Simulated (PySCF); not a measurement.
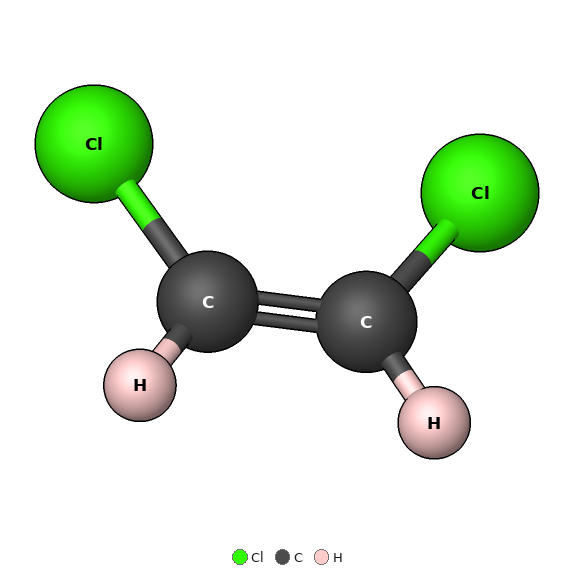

Rendered structure (ball-and-stick style). Double and triple bonds are drawn as two and three sticks.

The computed structure is the end point of a GFN2-xTB optimisation. No frequency run is at hand to confirm it as a minimum.

**Count the atoms of each element.**

C2H2Cl2, 6 atoms: 2 carbon, 2 hydrogen and 2 chlorine.

**Name functional groups in it.**

Among them: alkene, C–Cl bond.

**Give a SMILES string for it.**

Cl/C=C\Cl

**How many sets of symmetry-equivalent atoms are there?**

3: 2 Cl, 2 C, 2 H.

More results for the same structure follow; atom numbers are the same in all pictures, views and colours differ.

## Geometry

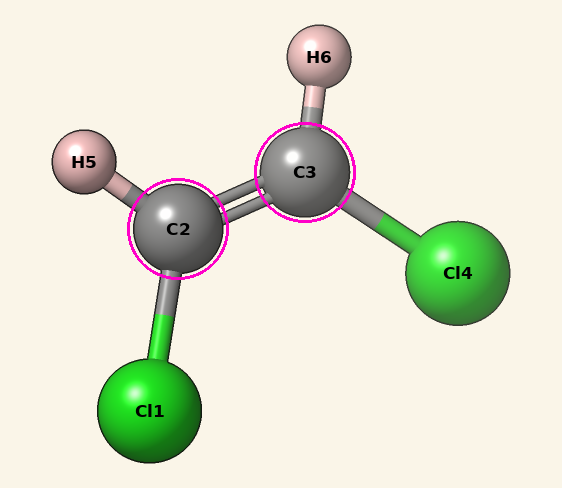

Depth is shown by fading: the farther an atom, the more it takes the colour of the background. Circles mark the stereogenic atoms. No frequency run is at hand to confirm it as a minimum.

**Assign CIP descriptors.**

C2=C3: Z.

## Electronic properties

No frequency run is at hand to confirm it as a minimum. Properties computed with PBE0/pcSseg-1, gas phase (PySCF 2.14.0).

What does the calculation give?

- dipole moment: 1.98 D
- HOMO energy (Kohn–Sham orbital): −7.48 eV
- LUMO energy (Kohn–Sham orbital): −0.52 eV
- HOMO–LUMO gap: 6.96 eV

## NMR shielding

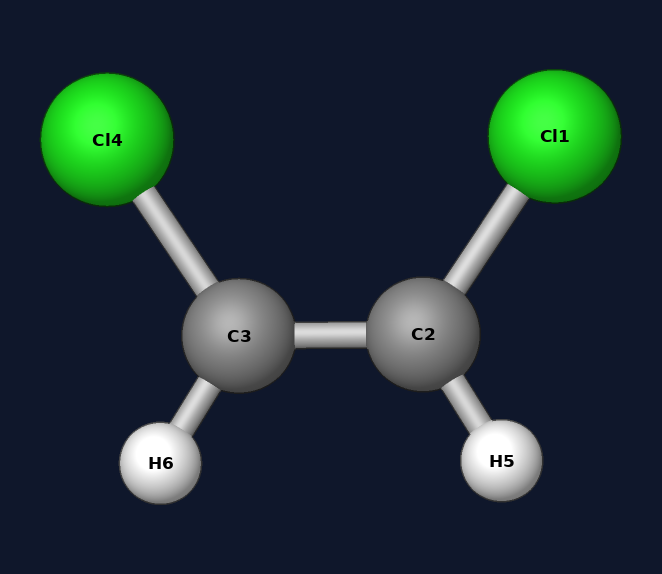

No frequency run is at hand to confirm it as a minimum. Method: GIAO PBE0/pcSseg-1 NMR shielding, non-relativistic, gas phase (PySCF 2.14.0). Principal shieldings σ11 ≤ σ22 ≤ σ33, span Ω = σ33 − σ11, skew κ = 3(σiso − σ22)/Ω.

Give the shielding tensors of the Cl atoms.

```json
{"atom": "Cl1, Cl4", "σ11": "511.5", "σ22": "820.3", "σ33": "906.9", "σiso": "746.2", "Ω": "395.4", "κ": "−0.56"}
```

Shieldings and span in ppm.

## Bond orders

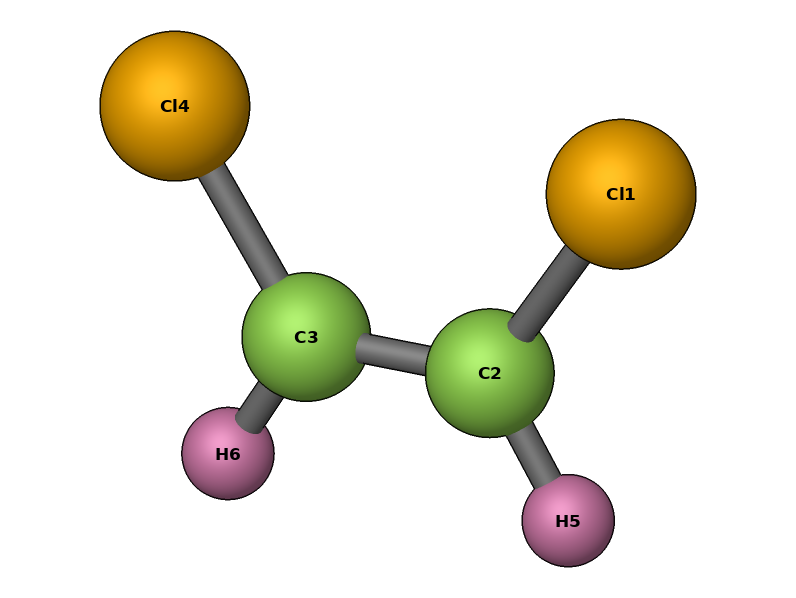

Every bond is drawn as one stick. No frequency run is at hand to confirm it as a minimum. Computed with PBE0/pcSseg-1 (PySCF 2.14.0).

**Which bond has the highest Mayer bond order?**

C2–C3, 1.82, at a length of 1.325 Å.

**Which bond has the lowest Mayer bond order?**

C2–H5 and C3–H6, 0.93, at 1.078 Å.

List the Mayer bond orders of C2–C3, Cl1–C2, C2–H5 (one bond of each equivalent set).

```
  bond  Mayer order  length (Å)
 C2–C3         1.82       1.325
Cl1–C2         1.07       1.712
 C2–H5         0.93       1.078
```

## Quadrupole coupling

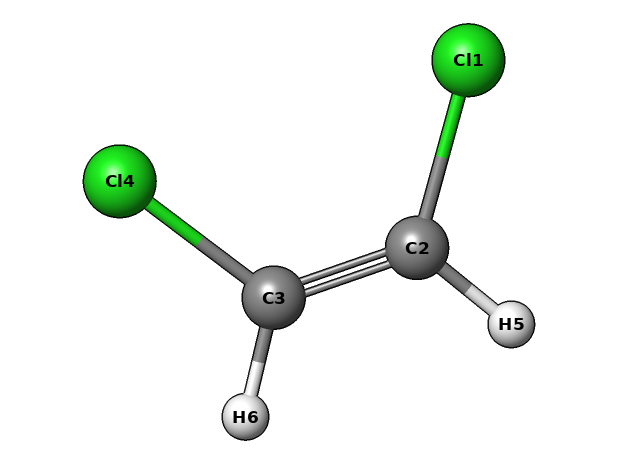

No frequency run is at hand to confirm it as a minimum. Electric field gradients from the ground-state density, PBE0/pcSseg-1 (PySCF 2.14.0), non-relativistic apart from any core potentials.

Give the largest field-gradient component, the quadrupole coupling constant and the asymmetry for 35Cl at Cl1 (Q = −81.7 mb), 2H at H5 (Q = 2.86 mb).

```
atom  V_zz (a.u.)  e²qQ/h (MHz)     η
 Cl1        3.951         −75.8  0.15
  H5        0.327         0.220  0.10
```

Run time: the PBE0/pcSseg-1 NMR shielding run behind this (6 atoms in its input) took 5 s of wall time on one thread (processor not recorded).
